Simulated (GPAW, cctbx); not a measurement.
# Convergence of structure factors with the cutoff: SnP

SnP in the cubic space group Fm3̄m, a = 5.581 Å. Three structure factors of the conventional cell, by PBE in GPAW, with cutoffs from 300 eV to 650 eV on a 7 × 7 × 7 mesh. The geometry is the one relaxed with PBE.

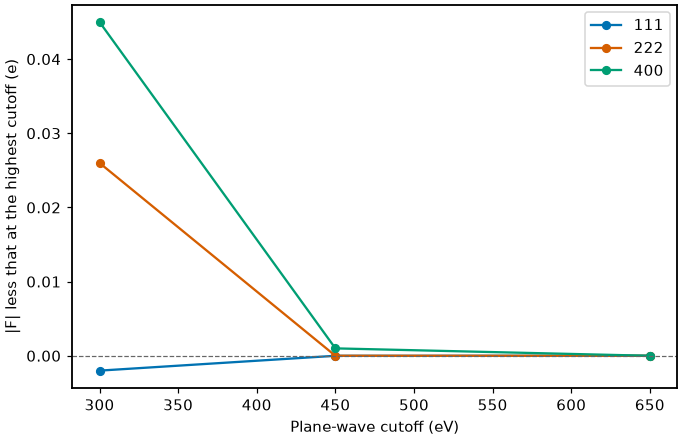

At 300 eV the worst of the three is off by 0.045 e from the last run. From 450 eV on, all three stay within 0.005 e of it. Bonding changes these structure factors by 0.63, 0.46 and 0.46 e, so even the coarsest run gives the change well.

Values given without a source come from calculations.

Run times and hardware (SnP), on shared hosts:

| program | run | level | atoms | k-mesh | cutoff | hardware | runs | wall time |
| --- | --- | --- | --- | --- | --- | --- | --- | --- |
| GPAW | SCF and density | PBE | 2 | 7×7×7 | 450 eV | 4 MPI ranks of AMD EPYC 7B13 (Zen 3) | 1 | 5.8 s |
| cctbx | structure factors | – | – | – | – | 1 thread of AMD EPYC 7B13 (Zen 3) | 3 | 0.28 to 0.35 s each |
| GPAW | SCF and density | PBE | 2 | 7×7×7 | 300 eV | 4 MPI ranks of AMD EPYC 7B13 (Zen 3) | 1 | 4.8 s |
| GPAW | SCF and density | PBE | 2 | 7×7×7 | 650 eV | 4 MPI ranks of AMD EPYC 7B13 (Zen 3) | 1 | 7.7 s |

Each time is that of one step. Some steps read the files of earlier runs, which need not all be listed here.
